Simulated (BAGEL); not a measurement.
# B3PH6 (SMILES BP(B)B): HF/STO-3G (density fitting with qzvpp-jkfit)

Aim: the vertical ionisation energy of B3PH6 at HF/STO-3G (density fitting with qzvpp-jkfit), from 2 runs. 

The results are computed with BAGEL 1.2.2.

1 further run of the same task is left out (set aside as unsound or not needed). Runs told in other sessions of the task aren't counted.

## (1) The system as given

B3PH6: 10 atoms, total charge 0, spin state singlet. SMILES: `BP(B)B`. Geometry: relaxed at GFN2-xTB.

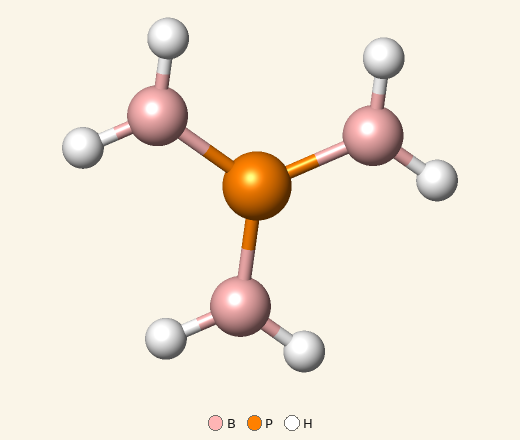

Viewed from a chosen angle; boron pink, phosphorus orange, hydrogen white.

## (2) The energy at HF/STO-3G (density fitting with qzvpp-jkfit)

File input.json:

```json
{ "bagel" : [

{
  "title" : "molecule",
  "basis" : "sto-3g",
  "df_basis" : "qzvpp-jkfit",
  "angstrom" : true,
  "geometry" : [
    { "atom" : "B", "xyz" : [      -1.723200,      -0.026900,      -0.590170 ] },
    { "atom" : "P", "xyz" : [       0.000460,      -0.001380,      -0.000500 ] },
    { "atom" : "B", "xyz" : [       1.269060,       0.914680,      -0.933440 ] },
    { "atom" : "B", "xyz" : [       0.453890,      -0.887210,       1.524840 ] },
    { "atom" : "H", "xyz" : [      -2.014710,       0.540090,      -1.570820 ] },
    { "atom" : "H", "xyz" : [      -2.539700,      -0.615390,       0.005320 ] },
    { "atom" : "H", "xyz" : [       2.376550,       0.934060,      -0.556470 ] },
    { "atom" : "H", "xyz" : [       0.978570,       1.482320,      -1.913510 ] },
    { "atom" : "H", "xyz" : [      -0.360010,      -1.472900,       2.126880 ] },
    { "atom" : "H", "xyz" : [       1.559090,      -0.867360,       1.907880 ] }
  ]
},

{
  "title" : "hf"
},

{
  "title" : "print",
  "file" : "orbitals.molden",
  "orbitals" : true
}

]}
```

Launch:

```bash
$ BAGEL_NUM_THREADS=1 BAGEL input.json > input.out
```

Standard output:

```text
* using 1 threads per process

  ===============================================================
  ===============================================================

  *** Geometry ***

  { "atom" : "B", "xyz" : [     -3.256376,     -0.050834,     -1.115260 ] },
  { "atom" : "P", "xyz" : [      0.000869,     -0.002608,     -0.000945 ] },
  { "atom" : "B", "xyz" : [      2.398176,      1.728495,     -1.763946 ] },
  { "atom" : "B", "xyz" : [      0.857728,     -1.676584,      2.881530 ] },
  { "atom" : "H", "xyz" : [     -3.807250,      1.020622,     -2.968420 ] },
  { "atom" : "H", "xyz" : [     -4.799337,     -1.162919,      0.010053 ] },
  { "atom" : "H", "xyz" : [      4.491029,      1.765118,     -1.051576 ] },
  { "atom" : "H", "xyz" : [      1.849229,      2.801179,     -3.616010 ] },
  { "atom" : "H", "xyz" : [     -0.680320,     -2.783378,      4.019221 ] },
  { "atom" : "H", "xyz" : [      2.946253,     -1.639073,      3.605371 ] },

  Number of auxiliary basis functions:      461

  Since a DF basis is specified, we compute 2- and 3-index integrals:
    o Being stored without compression. Storage requirement is 0.003 GB

  Number of basis functions:       30
  Number of electrons      :       36

    * METHOD: MOLECULE                             0.36

  *** RHF ***

  === Nuclear Repulsion ===
   120.5265896281

      * DIIS with orbital gradients will be used.

  === RHF iteration (sto-3g) ===
      0       -413.45801667          0.01073492           0.04
      1       -413.51210590          0.00264387           0.03
      2       -413.51598329          0.00041982           0.04
      3       -413.51609502          0.00011876           0.04
      4       -413.51610453          0.00003364           0.03
      5       -413.51610533          0.00000250           0.04
      6       -413.51610533          0.00000023           0.04
      7       -413.51610533          0.00000002           0.03
      8       -413.51610533          0.00000001           0.04
    * SCF iteration converged.

    * Permanent dipole moment:
           (    0.000646,    -0.001858,    -0.000442) a.u.

    * METHOD: HF                                   0.48

    * METHOD: PRINT                                0.01

  ===============================================================
```

Run time: 1.3 s. Hardware: 1 thread of AMD EPYC, shared host; peak memory 0.079 GiB.

## (3) The doublet cation at the same level

File job.json:

```json
{ "bagel" : [

{
  "title" : "molecule",
  "basis" : "sto-3g",
  "df_basis" : "qzvpp-jkfit",
  "angstrom" : true,
  "geometry" : [
    { "atom" : "B", "xyz" : [   -1.723200,   -0.026900,   -0.590170 ] },
    { "atom" : "P", "xyz" : [    0.000460,   -0.001380,   -0.000500 ] },
    { "atom" : "B", "xyz" : [    1.269060,    0.914680,   -0.933440 ] },
    { "atom" : "B", "xyz" : [    0.453890,   -0.887210,    1.524840 ] },
    { "atom" : "H", "xyz" : [   -2.014710,    0.540090,   -1.570820 ] },
    { "atom" : "H", "xyz" : [   -2.539700,   -0.615390,    0.005320 ] },
    { "atom" : "H", "xyz" : [    2.376550,    0.934060,   -0.556470 ] },
    { "atom" : "H", "xyz" : [    0.978570,    1.482320,   -1.913510 ] },
    { "atom" : "H", "xyz" : [   -0.360010,   -1.472900,    2.126880 ] },
    { "atom" : "H", "xyz" : [    1.559090,   -0.867360,    1.907880 ] }
  ]
},
{ "title" : "uhf", "charge" : 1, "nopen" : 1 },
{ "title" : "print", "file" : "orbitals.molden", "orbitals" : true }

]}
```

Launch:

```bash
$ BAGEL_NUM_THREADS=1 BAGEL job.json > job.out
```

Standard output:

```text
* using 1 threads per process

  ===============================================================
  ===============================================================

  *** Geometry ***

  { "atom" : "B", "xyz" : [     -3.256376,     -0.050834,     -1.115260 ] },
  { "atom" : "P", "xyz" : [      0.000869,     -0.002608,     -0.000945 ] },
  { "atom" : "B", "xyz" : [      2.398176,      1.728495,     -1.763946 ] },
  { "atom" : "B", "xyz" : [      0.857728,     -1.676584,      2.881530 ] },
  { "atom" : "H", "xyz" : [     -3.807250,      1.020622,     -2.968420 ] },
  { "atom" : "H", "xyz" : [     -4.799337,     -1.162919,      0.010053 ] },
  { "atom" : "H", "xyz" : [      4.491029,      1.765118,     -1.051576 ] },
  { "atom" : "H", "xyz" : [      1.849229,      2.801179,     -3.616010 ] },
  { "atom" : "H", "xyz" : [     -0.680320,     -2.783378,      4.019221 ] },
  { "atom" : "H", "xyz" : [      2.946253,     -1.639073,      3.605371 ] },

  Number of auxiliary basis functions:      461

  Since a DF basis is specified, we compute 2- and 3-index integrals:
    o Being stored without compression. Storage requirement is 0.003 GB

  Number of basis functions:       30
  Number of electrons      :       36

    * METHOD: MOLECULE                             0.39

  *** Open-shell HF ***

  === Nuclear Repulsion ===
   120.5265896281

      * DIIS with orbital gradients will be used.

  === UHF iteration (sto-3g) ===
      0       -413.17128178          0.03023610           0.09
      1       -413.27909882          0.00597675           0.08
      2       -413.28455385          0.00185322           0.08
      3       -413.28545290          0.00033875           0.09
      4       -413.28552936          0.00010386           0.09
      5       -413.28554702          0.00001185           0.09
      6       -413.28554890          0.00000225           0.09
      7       -413.28554919          0.00000121           0.09
      8       -413.28554930          0.00000025           0.09
      9       -413.28554930          0.00000015           0.08
     10       -413.28554930          0.00000002           0.08
     11       -413.28554930          0.00000001           0.09
    * SCF iteration converged.

    * S^2 (UHF) is 0.7563

    * Permanent dipole moment:
           (    0.000113,    -0.000919,    -0.000414) a.u.

    * METHOD: UHF                                  1.24

    * METHOD: PRINT                                0.01

  ===============================================================
```

It took 2.1 s on 1 thread of AMD EPYC, shared host; peak memory 0.079 GiB.

## (4) Results

At HF/STO-3G (density fitting with qzvpp-jkfit):

| quantity | value |
| --- | --- |
| singlet B3PH6: total energy | -413.51611 Eh |
| singlet B3PH6: dipole moment | 0.01 D |
| singlet B3PH6: HOMO energy | -7.32 eV |
| singlet B3PH6: LUMO energy | 5.92 eV |
| singlet B3PH6: HOMO–LUMO gap | 13.24 eV |
| doublet cation: total energy | -413.28555 Eh |
| doublet cation: ⟨S²⟩ | 0.756 |
| vertical ionisation energy (to the doublet cation) | 6.274 eV |

**Reading.** Removing an electron at fixed nuclei costs 6.27 eV (605 kJ/mol). −ε(HOMO) before ionisation, 7.32 eV, is 1.05 eV above this ionisation energy. In a minimal basis such a difference can be off by several eV, whatever the method.
